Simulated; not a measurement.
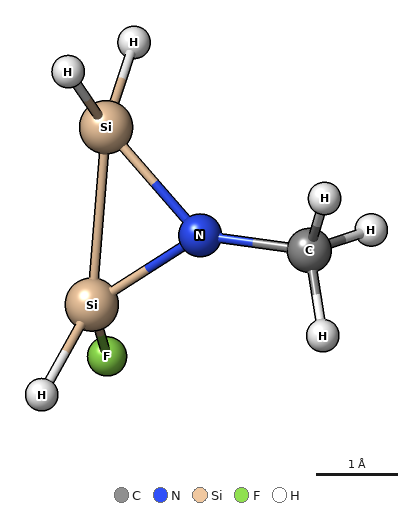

This is the input geometry for a relaxation of CH6FNSi2. A ball-and-stick model, seen from a free direction.

The start comes from PBE-D4/def2-SVP.

Theory: RKS PBE0-D4/def2-TZVP.

Input file:
```yaml
crystal:
  periodic: [false, false, false]
  atoms:
    - {symbol: C, position_ang: [-1.270212, 0.624536, -0.755777]}
    - {symbol: N, position_ang: [-0.141190, 0.047757, -0.052284]}
    - {symbol: Si, position_ang: [1.288887, -0.955493, -0.426688]}
    - {symbol: Si, position_ang: [0.588810, -0.065206, 1.515610]}
    - {symbol: F, position_ang: [1.209458, 1.307146, 2.178282]}
    - {symbol: H, position_ang: [-1.002256, 1.576334, -1.266293]}
    - {symbol: H, position_ang: [-2.103699, 0.842496, -0.055470]}
    - {symbol: H, position_ang: [-1.655908, -0.072671, -1.530029]}
    - {symbol: H, position_ang: [2.357291, -0.336740, -1.292764]}
    - {symbol: H, position_ang: [1.003908, -2.351437, -0.925022]}
    - {symbol: H, position_ang: [-0.209689, -0.673823, 2.631135]}
basis:
  gaussian: {orbitals: def2-TZVP}
hamiltonian: {xc: pbe0, dispersion: d4}
relax: {f_tol: 0.005, max_steps: 150}
```

### Where does the relaxation end?

The largest moves after the best rigid fit, 0.12 Å, are those of H6 and H8. By element the largest moves are H 0.12 Å, F 0.07 Å, Si 0.03 Å, C 0.02 Å, N 0.02 Å. Near-neighbour distances that change, for instance: Si4–F5 1.646 → 1.601 Å, N2–Si3 1.787 → 1.750 Å, Si3–Si4 2.248 → 2.216 Å, N2–Si4 1.733 → 1.703 Å. Over 10 geometry steps the energy falls by 2.09 kcal/mol. The largest force component goes from 1.1 to 0.0016 eV/Å. The run took about 2.5 core-minutes on a shared host.

Final geometry:

```xyz
11

C    -1.2529    0.6160   -0.7464
N    -0.1234    0.0527   -0.0468
Si    1.2795   -0.9247   -0.4216
Si    0.5780   -0.0718    1.5000
F     1.1646    1.2598    2.1676
H    -0.9624    1.4896   -1.3386
H    -2.0271    0.9300   -0.0420
H    -1.6956   -0.1187   -1.4255
H     2.3241   -0.3000   -1.2787
H     1.0052   -2.2986   -0.9275
H    -0.2247   -0.6912    2.5803
```

After the run, drawn alike:

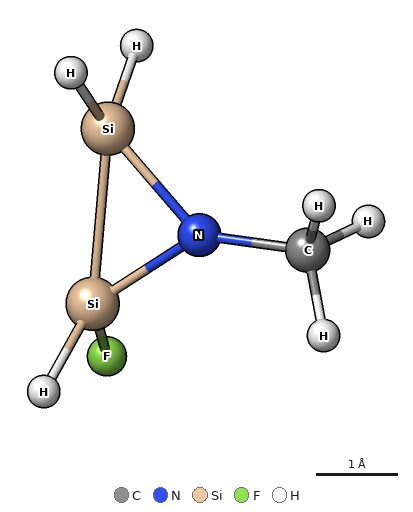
